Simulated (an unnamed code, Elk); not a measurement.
**Bonding as seen by X-rays: HfN2**

The structure of HfN2 used here is made up (a known structure type with other elements) and was relaxed beforehand with PBE. The aim is the Fourier transform of its all-electron density, F(hkl), set beside the sum over free spherical atoms that refinements use.

Main program and level: Elk 11.2.3 (patched build); DFT, PBE, all-electron APW+lo, Dirac cores, scalar-relativistic bands, static density, no spin.

The structure was built from a prototype and need not be the compound's stable phase.

## 1. Starting point

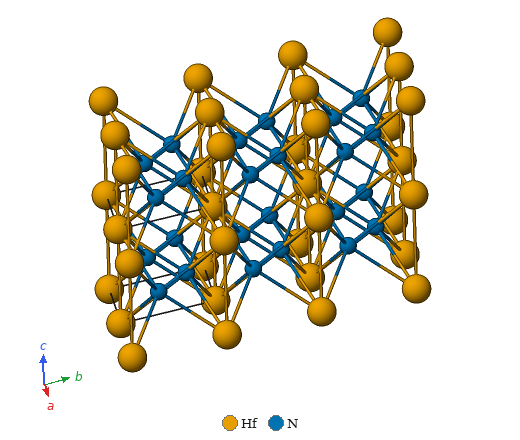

The starting structure, seen slightly off an axis (hafnium orange, nitrogen blue). 2×3×2 cells are drawn. Some periodic images of atoms are drawn too.

## 2. Ground state and structure factors

An all-electron density is needed, since X-rays see the cores too. Task 0 finds the density and task 195 Fourier-transforms it; tshift is off so that phases refer to the origin typed.

elk.in

```
tasks
  0
  195

xctype
  20

spinpol
  .false.

rgkmax
  7.0

gmaxvr
  14.0

lmaxo
  7

lmaxapw
  8

swidth
  0.002

tshift
  .false.

ramdisk
  .false.

hmaxvr
  5.5

maxscl
  120

epspot
  1e-06

sppath
  './'

avec
  6.52717202137 -0.00000000000 0.00000000000
  -3.26358601069 5.65269678538 -0.00000000000
  0.00000000000 -0.00000000000 5.51309115044

atoms
  2
  'Hf.in'
  1
  0.0000000000 -0.0000000000 -0.0000000000   0.000000 0.000000 0.000000
  'N.in'
  2
  0.6666666667 0.3333333333 0.5000000000   0.000000 0.000000 0.000000
  0.3333333333 0.6666666667 0.5000000000   0.000000 0.000000 0.000000

ngridk
  8 8 8
```

On the command line:

```
$ OMP_NUM_THREADS=4 elk
```

Numbers of over 12 decimals in the logs are rounded to 6 here.

The program printed:

```text
┌─────────────────────────┐
│ Elk code version 11.2.3 │
└─────────────────────────┘

All units are atomic (Hartree, Bohr, etc.)

┌─────────────────────────────────────────────────┐
│ Ground-state run starting from atomic densities │
└─────────────────────────────────────────────────┘

Lattice vectors :
   6.527172021      -0.000000000       0.000000000
  -3.263586011       5.652696785      -0.000000000
   0.000000000      -0.000000000       5.513091150

Reciprocal lattice vectors :
  0.9626198431      0.5557688255       0.000000000
   0.000000000       1.111537651       0.000000000
   0.000000000       0.000000000       1.139684641

Unit cell volume      :    203.4116964
Brillouin zone volume :    1.219449117

Muffin-tin inner radius fraction :   0.1000000000E-01

Nuclei treated as point charges

Species : 1 (Hf)
 parameters loaded from : Hf.in
 name : hafnium
 nuclear charge    :   -72.00000000
 electronic charge :    72.00000000
 atomic mass :    325367.3659
 muffin-tin radius :    2.731545575
 number of radial points in muffin-tin :   1393
 inner part over the whole radius :   0.9896364536E-02
 number on inner part of muffin-tin    :    998
 approximate nuclear radius :   0.1000320365E-03
 number of mesh points to nuclear radius :    519
 atomic positions (lattice), magnetic fields (Cartesian) :
  1 :   0.00000000  0.00000000  0.00000000    0.00000000  0.00000000  0.00000000

Species : 2 (N)
 parameters loaded from : N.in
 name : nitrogen
 nuclear charge    :   -7.000000000
 electronic charge :    7.000000000
 atomic mass :    25532.65216
 muffin-tin radius :    1.800000000
 number of radial points in muffin-tin :    593
 inner part over the whole radius :   0.9919300552E-02
 number on inner part of muffin-tin    :    407
 approximate nuclear radius :   0.4939692610E-04
 number of mesh points to nuclear radius :    170
 atomic positions (lattice), magnetic fields (Cartesian) :
  1 :  -0.33333333  0.33333333  0.50000000    0.00000000  0.00000000  0.00000000
  2 :   0.33333333 -0.33333333  0.50000000    0.00000000  0.00000000  0.00000000

Total number of atoms per unit cell :    3
Total muffin-tin volume :    134.2297554
 ratio of muffin-tin to unit cell volume :   0.6598920209

Spin treatment :
 spin-unpolarised

Number of Bravais lattice symmetries :   24
Number of crystal symmetries         :   24
Crystal has inversion symmetry
Real symmetric eigensolver will be used

k-point grid :      8     8     8
k-point offset :    0.000000000       0.000000000       0.000000000
k-point set is reduced with full crystal symmetry group
Total number of k-points :       50

Muffin-tin radius times maximum |G+k| :    7.000000000
 using average radius
Maximum |G+k| for APW functions       :    3.316725711
Maximum (1/2)|G+k|²                   :    5.500334721
Maximum |G| for potential and density :    14.00000000
Constant for pseudocharge density :   10
 order of it for each species :   17  17
 order of it for pair densities of each species (exact exchange by exxq0 0: 18) :   16   5
Radial integration step length :    1

G-vector grid sizes :     30    30    25
Number of G-vectors :     9463

Maximum angular momentum used for
 APW functions            :    8
 outer part of muffin-tin :    7
 inner part of muffin-tin :    2

Total nuclear charge    :   -86.00000000
Total core charge       :    50.00000000
Total valence charge    :    36.00000000
Total excess charge     :    0.000000000
Total electronic charge :    86.00000000

Effective Wigner radius, rₛ :   0.8265382449

Number of empty states         :     12
Total number of valence states :     31
Total number of core states    :     50

Third-order local-orbitals added for an l without core states : T
Total number of local-orbitals :     50

Exchange-correlation functional :     20     0     0
 Perdew-Burke-Ernzerhof, Phys. Rev. Lett. 77, 3865 (1996)
 gradient requirement :    1
 generalised gradient approximation (GGA)

Smearing type :    3
 Fermi-Dirac
Smearing width :   0.2000000000E-02
[...]
Madelung                    :     -18942.364525709
 xc potential                :     -412.98998489322
 exchange                    :     -318.78468091268
 correlation                 :     -4.821295
 electron entropic           :    -0.58015822555491E-03
 total energy                :     -15208.174883484

Density of states at Fermi energy :    42.28262663
 (states/Hartree/unit cell)

Estimated indirect band gap :   0.3065782369E-02
 from k-point 28 to k-point 11
Estimated direct band gap   :   0.8615222553E-02
 at k-point 2

Charges :
 core                        :    50.00000000
 valence                     :    36.00000000
 interstitial                :    2.728495222
 muffin-tins (core leakage)
  species : 1 (Hf)
   atom 1                    :    69.59803150     (  0.2854248251E-06)
  species : 2 (N)
   atom 1                    :    6.836736640     ( -0.8701308074E-07)
   atom 2                    :    6.836736640     ( -0.8701308074E-07)
 total in muffin-tins        :    83.27150478
 total calculated charge     :    85.99882292
 total charge                :    86.00000000
 error                       :   0.1177083600E-02

RMS change in Kohn-Sham potential (target) :    1.412389548     (  0.1000000000E-05)
Absolute change in total energy (target)   :   0.5101799487     (  0.1000000000E-03)

[... loops 3 to 15 left out ...]

┌──────────────────┐
│ Loop number : 16 │
└──────────────────┘

Energies :
 Fermi                       :     0.416721
 sum of occupied eigenvalues :     -9282.2295934600
 electron kinetic            :      16998.124713266
 core electron kinetic       :      16438.023055929
 Coulomb                     :     -31881.813550873
 Coulomb potential           :     -25857.306514670
 nuclear-nuclear             :     -1402.9661927207
 electron-nuclear            :     -35129.470965232
 Hartree                     :      4650.6236070791
 Madelung                    :     -18953.160293538
 xc potential                :     -423.04779205611
 exchange                    :     -318.76974976607
 correlation                 :     -4.843556
 electron entropic           :    -0.51132962910962E-03
 total energy                :     -15207.302654954

Density of states at Fermi energy :    39.06027218
 (states/Hartree/unit cell)

Estimated indirect band gap :   0.3346507550E-02
 from k-point 2 to k-point 28
Estimated direct band gap   :   0.9010186972E-02
 at k-point 3

Charges :
 core                        :    50.00000000
 valence                     :    36.00000000
 interstitial                :    2.862556742
 muffin-tins (core leakage)
  species : 1 (Hf)
[...]
species : 2 (N)
[...]
total in muffin-tins        :    83.13744326
 total calculated charge     :    85.99899860
 total charge                :    86.00000000
 error                       :   0.1001401032E-02

RMS change in Kohn-Sham potential (target) :   0.7934700222E-06 (  0.1000000000E-05)
Absolute change in total energy (target)   :   0.6186508290E-04 (  0.1000000000E-03)

Convergence targets achieved

┌──────────────────┐
│ Loop number : 17 │
└──────────────────┘

Energies :
 Fermi                       :     0.416721
 sum of occupied eigenvalues :     -9282.2295804527
 electron kinetic            :      16998.124715566
 core electron kinetic       :      16438.023053280
 Coulomb                     :     -31881.813542213
 Coulomb potential           :     -25857.306512083
 nuclear-nuclear             :     -1402.9661927207
 electron-nuclear            :     -35129.470950294
 Hartree                     :      4650.6236008014
 Madelung                    :     -18953.160286172
 xc potential                :     -423.04778393646
 exchange                    :     -318.76974979395
 correlation                 :     -4.843556
 electron entropic           :    -0.51132948404845E-03
 total energy                :     -15207.302643992

Density of states at Fermi energy :    39.06025616
 (states/Hartree/unit cell)

Estimated indirect band gap :   0.3346505971E-02
 from k-point 2 to k-point 28
Estimated direct band gap   :   0.9010200806E-02
 at k-point 3

Charges :
 core                        :    50.00000000
 valence                     :    36.00000000
 interstitial                :    2.862556472
 muffin-tins (core leakage)
  species : 1 (Hf)
   atom 1                    :    70.34958484     (  0.2459142650E-06)
  species : 2 (N)
   atom 1                    :    6.393929346     ( -0.8210805058E-07)
   atom 2                    :    6.393929346     ( -0.8210805058E-07)
 total in muffin-tins        :    83.13744353
 total calculated charge     :    85.99899860
 total charge                :    86.00000000
 error                       :   0.1001401745E-02

┌──────────────────────────────┐
│ Self-consistent loop stopped │
└──────────────────────────────┘

Wrote STATE.OUT
```

Elapsed: 12 s, on 4 threads of Intel Xeon Platinum 8375C at 2.90GHz (Ice Lake), shared host; peak memory 0.16 GiB.

SFACRHO.OUT:

```text

h k l indices transformed by vhmat matrix:
   1.000000000       0.000000000       0.000000000    
   0.000000000       1.000000000       0.000000000    
   0.000000000       0.000000000       1.000000000    

      h      k      l  multipl.   |H|            Re(F)            Im(F)           |F|

      0      0      0      1   0.0000000       86.000001     -0.10791781E-17   86.000001    
      0      1      0      6   1.1115377       57.731255      0.10585891E-14   57.731255    
      0      0      1      2   1.1396846       52.242870     -0.23054957E-14   52.242870    
      1      0     -1     12   1.5919790       62.036223     -0.70572609E-15   62.036223    
      1      1      0      6   1.9252397       61.584935     -0.28749375E-14   61.584935    
      2      0      0      6   2.2230753       48.700040      0.10585891E-14   48.700040    
     -1      2     -1     12   2.2372816       45.880821      0.56025327E-14   45.880821    
      0      0     -2      2   2.2793693       56.507225     -0.34776400E-14   56.507225    
      2     -2     -1     12   2.4981883       51.747229      0.24700413E-14   51.747229    
      0      1     -2     12   2.5359496       46.372246      0.14114522E-14   46.372246    
     -2     -1      0     12   2.9408522       43.025951     -0.10585891E-14   43.025951    
      1      1     -2     12   2.9836341       49.036488     -0.28235683E-14   49.036488    
      2      1      1     24   3.1539646       45.483819      -0.0000000       45.483819    
     -2      2     -2     12   3.1839579       41.217864      0.24700413E-14   41.217864    
     -3      3      0      6   3.3346130       45.960681     -0.35786826E-14   45.960681    
      0      0     -3      2   3.4190539       37.784303     -0.13712360E-14   37.784303    
      3      0     -1     12   3.5239927       36.855917      0.20658339E-14   36.855917    
     -1      1      3     12   3.5951976       41.893462      0.35286304E-15   41.893462
```

Elk indexes on the primitive cell of elk.in and gives |H| = 4π sin θ/λ in inverse bohr. Below, one row stands for each form hkl of the conventional cell (m members, Friedel mates merged), F is for one primitive cell and the density is static (no thermal factor). Free-atom factors are Waasmaier and Kirfel's, and R is Σm||F|−|F'||/Σm|F|.

```csv
hkl,m,sin θ/λ (Å⁻¹),"abs F, DFT",neutral atoms,diff.
100,6,0.167,57.731,58.009,-0.277
001,2,0.171,52.243,52.761,-0.518
101,12,0.239,62.036,62.151,-0.114
110,6,0.289,61.585,61.460,+0.125
200,6,0.334,48.700,48.932,-0.232
111,12,0.336,45.881,45.946,-0.065
002,2,0.343,56.507,56.890,-0.383
201,12,0.376,51.747,51.736,+0.011
102,12,0.381,46.372,46.312,+0.060
210,12,0.442,43.026,43.084,-0.057
112,12,0.449,49.036,49.167,-0.130
211,24,0.474,45.484,45.538,-0.054
202,12,0.479,41.218,41.260,-0.042
300,6,0.501,45.961,45.971,-0.010
003,2,0.514,37.784,37.689,+0.096
301,12,0.530,36.856,37.011,-0.155
103,12,0.541,41.894,42.015,-0.121
212,24,0.559,37.445,37.544,-0.100
220,6,0.579,41.884,41.904,-0.020
113,12,0.590,34.495,34.531,-0.036
310,12,0.603,35.565,35.720,-0.155
221,12,0.604,33.818,33.984,-0.166
```

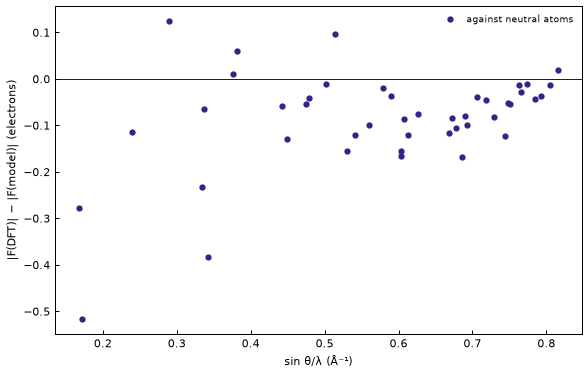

Difference between the calculated structure factors and the independent-atom ones.

## 3. The highest occupied states alone

An energy window below the Fermi level keeps the highest occupied states, to see at which angles they scatter; shallow core shells can lie inside it and anion s states outside. No new self-consistency is needed.

elk.in: that of step 2 with these lines changed.

```diff
@@ -1,3 +1,2 @@
 tasks
-  0
   195
@@ -40,2 +39,5 @@
 
+wsfac
+  -0.134520 0.716720
+
 sppath
```

On the command line:

```
$ OMP_NUM_THREADS=4 elk
```

The program printed:

```text
┌─────────────────────────────────┐
│ Elk code version 11.2.3 started │
└─────────────────────────────────┘

Info(readinput): the functional depends on the density's gradient
 muffin-tin radial points multiplied by    2.00000
 (not where nrmtscf is given)

┌────────────────────┐
│ Current task : 195 │
└────────────────────┘
Info(checkmt): changed muffin-tin radius of species 1 (Hf) from   2.8000 to   2.7315

Info(sfacrho): density structure factors written to SFACRHO.OUT

 Energy window :  -0.1345200000      0.7167200000

┌──────────────────┐
│ Elk code stopped │
└──────────────────┘
```

Elapsed: 2.5 s, on 4 threads; peak memory 0.16 GiB.

States within 15 eV below the Fermi level hold 25.98 electrons; any levels below the window count with the cores. Their amplitudes can exceed the total, where window and core parts have opposite phase:

```csv
hkl,sin θ/λ (Å⁻¹),"abs F, window","abs F, all"
100,0.167,10.163,57.731
001,0.171,7.462,52.243
101,0.239,12.812,62.036
110,0.289,12.707,61.585
200,0.334,8.040,48.700
111,0.336,7.349,45.881
002,0.343,10.132,56.507
201,0.376,8.885,51.747
102,0.381,7.629,46.372
210,0.442,6.508,43.026
```

[end of part 1 of 2]

[Logs are printed without paths, hosts, clocks, repeated set-up lines and the standing remarks that a program may print on its own settings, such as how far it seeks lower states.]

[Hosts, paths, dates, database ids (printed as entryN), source tags and the programs' standing remarks are cut or masked in the printed files.]
